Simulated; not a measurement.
# Calculations on C₂H₆OSi

## 1. Relaxation

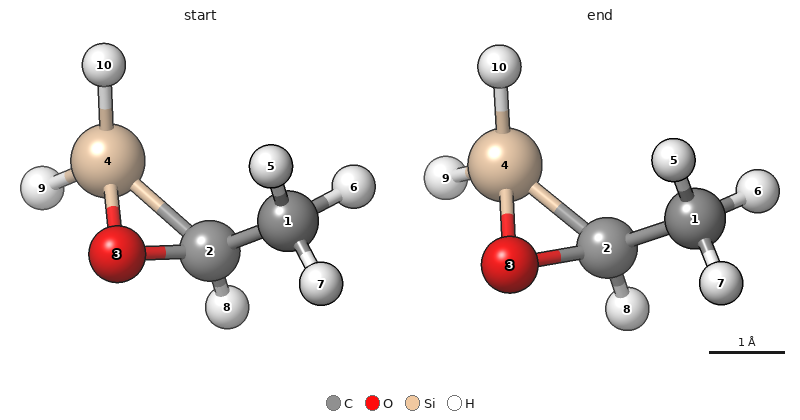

The structure of C$_{2}$H$_{6}$OSi before (left) and after (right) a relaxation, at one scale.

Style: ball-and-stick. Shown at a tilt.

The run was meant to prepare an end point of a later path (torsion) calculation, from a guessed geometry; whether the relaxed structure still is that end point isn't judged here.

Theory: RKS r2SCAN-D4/STO-3G. Set-up: no spin polarisation; force threshold 0.015 eV/Å; at most 40 steps.

> What changed between the two?

The atom that moves furthest after the best rigid fit is O3 (0.18 Å). By element the largest moves are O 0.18 Å, H 0.14 Å, C 0.10 Å, Si 0.07 Å. Among the contacts that change: C1–C2 1.429 → 1.547 Å, C2–O3 1.395 → 1.503 Å, O3–Si4 1.662 → 1.744 Å, C2–H8 1.036 → 1.109 Å. Bond angles that change, for instance: H9–Si4–H10 122.6° → 114.4°, C2–O3–Si4 75.6° → 67.6°, C2–C1–H5 117.9° → 111.1°. After 6 accepted moves (7 points after the start) the energy has fallen by 1.025 eV. The largest force component goes from 4.8 to 0.004 eV/Å. The line search rejected the trial step at point 6 of the run, counted from 0.

Limits of the set-up: STO-3G is a minimal basis, so the numbers are rough.

## 2. Relaxation

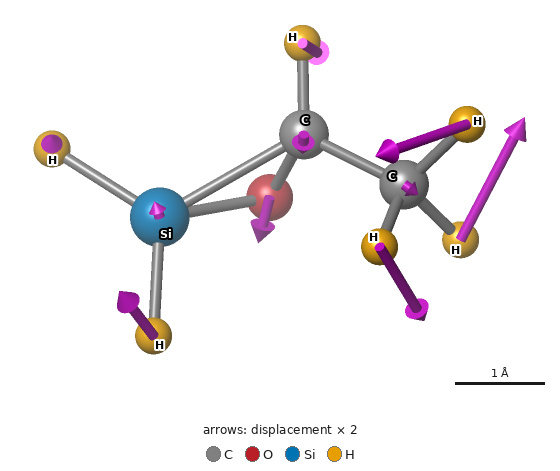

A relaxation of C2H6OSi. The starting structure is drawn; purple arrows show the displacements, magnified 2 times. The two geometries are superimposed by the best rigid fit.

A ball-and-stick model, seen at a tilt.

The run was meant to prepare an end point of a later path (torsion) calculation, from a guessed geometry; whether the relaxed structure still is that end point isn't judged here.

The calculation used RKS r2SCAN-D4/STO-3G.

Input file:
```yaml
crystal:
  periodic: [false, false, false]
  atoms:
    - { symbol: C, position_ang: [-0.7041, 0.5434, -0.9556] }
    - { symbol: C, position_ang: [-0.3171, -0.5262, -0.0911] }
    - { symbol: O, position_ang: [-1.34897, -0.95365, 0.74531] }
    - { symbol: Si, position_ang: [-1.09316, -2.2341, -0.28352] }
    - { symbol: H, position_ang: [0.0448, 1.3051, -1.1957] }
    - { symbol: H, position_ang: [-1.5907, 1.1422, -0.5128] }
    - { symbol: H, position_ang: [-1.0705, 0.1919, -1.9235] }
    - { symbol: H, position_ang: [0.63447, -0.45373, 0.31223] }
    - { symbol: H, position_ang: [-0.42085, -3.37671, 0.42551] }
    - { symbol: H, position_ang: [-2.16952, -2.42853, -1.22144] }
basis:
  gaussian: { orbitals: STO-3G }
hamiltonian:
  xc: r2scan
  dispersion: d4
relax:
  f_tol: 0.015
  max_steps: 40
```

Run as
```bash
dft run input.yaml --threads 1 --pin off --max-ram 2048MiB --backend cpu --events-out ev --progress --plain --runs-dir out
```

> Atoms of which element are displaced furthest, and by how much?

Hydrogen: up to 0.80 Å, against 0.30 Å for oxygen.

> What did the optimiser do to the structure, and how much energy did it gain?

The energy falls by 25.9 kcal/mol in 10 geometry steps. Largest force component: 5 eV/Å at the start, 0.011 eV/Å at the end. The largest move after the best rigid fit is that of H6, 0.80 Å. By element the largest moves are H 0.80 Å, O 0.30 Å, C 0.17 Å, Si 0.10 Å. Some distances before and after: C1–C2 1.429 → 1.547 Å, C2–O3 1.395 → 1.503 Å, O3–Si4 1.662 → 1.744 Å, C2–H8 1.036 → 1.109 Å. Among the angles between lasting bonds that change: H9–Si4–H10 122.6° → 114.4°, C2–O3–Si4 75.6° → 67.6°, C2–C1–H5 117.9° → 110.3°. Among other motions, torsion angles change about C1–C2 by about 55°. The run took 33 s on 1 thread of Arm Neoverse V1 (shared host), peak memory 0.14 GiB.

Limits of the set-up: STO-3G is a minimal basis, so the numbers are rough.

## 3. Path

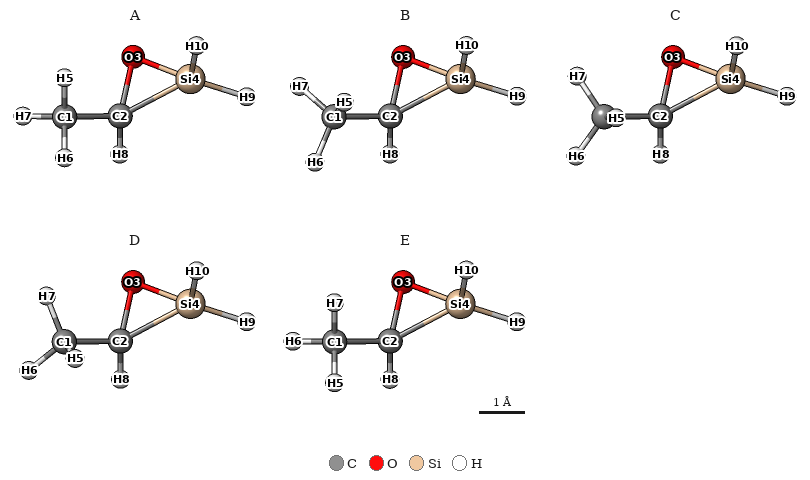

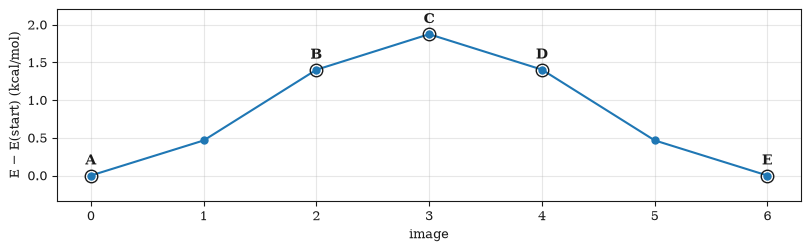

A search for the minimum-energy path of C₂H₆OSi by the nudged elastic band. Images are numbered from 0 (start) to 6 (end). Frames A to E are images 0, 2, 3, 4, 6. Style: ball-and-stick. Shown from a free direction.

Method: RKS r2SCAN-D4/STO-3G.

The input:
```yaml
crystal:
  periodic: [false, false, false]
  atoms:
    - { symbol: C, position_ang: [-0.767681, 0.619397, -0.982274] }
    - { symbol: C, position_ang: [-0.283114, -0.51313, -0.046303] }
    - { symbol: O, position_ang: [1.082113, -1.063874, -0.347491] }
    - { symbol: Si, position_ang: [1.004137, -0.29985, 1.218162] }
    - { symbol: H, position_ang: [0.017172, 1.375912, -1.126624] }
    - { symbol: H, position_ang: [-1.654201, 1.114307, -0.55647] }
    - { symbol: H, position_ang: [-1.043164, 0.217172, -1.969782] }
    - { symbol: H, position_ang: [-1.054553, -1.300544, 0.073576] }
    - { symbol: H, position_ang: [1.088263, -1.163954, 2.37606] }
    - { symbol: H, position_ang: [1.694229, 0.963364, 1.364045] }
basis:
  gaussian: { orbitals: STO-3G }
hamiltonian:
  xc: r2scan
  dispersion: d4
neb:
  order_check: false
  images: 5
  f_tol: 0.05
  max_iterations: 60
  initial_path: idpp
  final_atoms:
    - { symbol: C, position_ang: [-0.77301278, 0.64354187, -0.96268203] }
    - { symbol: C, position_ang: [-0.38856364, -0.42875332, 0.08393766] }
    - { symbol: O, position_ang: [0.75198448, -1.32958335, -0.29751744] }
    - { symbol: Si, position_ang: [1.11274693, -0.35713666, 1.10454483] }
    - { symbol: H, position_ang: [-1.4461577, 1.39069966, -0.51486223] }
    - { symbol: H, position_ang: [-1.29413049, 0.18368718, -1.81685678] }
    - { symbol: H, position_ang: [0.11852052, 1.16247564, -1.34311506] }
    - { symbol: H, position_ang: [-1.27905024, -0.98209238, 0.4452931] }
    - { symbol: H, position_ang: [1.20609363, -1.0431353, 2.37531227] }
    - { symbol: H, position_ang: [2.0747703, 0.70909667, 0.92884468] }
```

Run as
```bash
dft run input.yaml --threads 1 --pin off --max-ram 2048MiB --backend cpu --events-out ev --progress --plain --runs-dir out
```

> What happens along the path, and what is the barrier?

The motion is a rotation about the C1–C2 bond by about 120°. No bond forms or breaks between the ends. The barrier is about 1.87 kcal/mol in both directions, with image 3 at the top; the ends have the same energy. The band converged in 4 iterations, with a climbing image at the top. At the top, the vibrational analysis gives one imaginary mode (185i cm⁻¹), as a transition state must have.

Limits of the set-up: STO-3G is a minimal basis, so the numbers are rough.
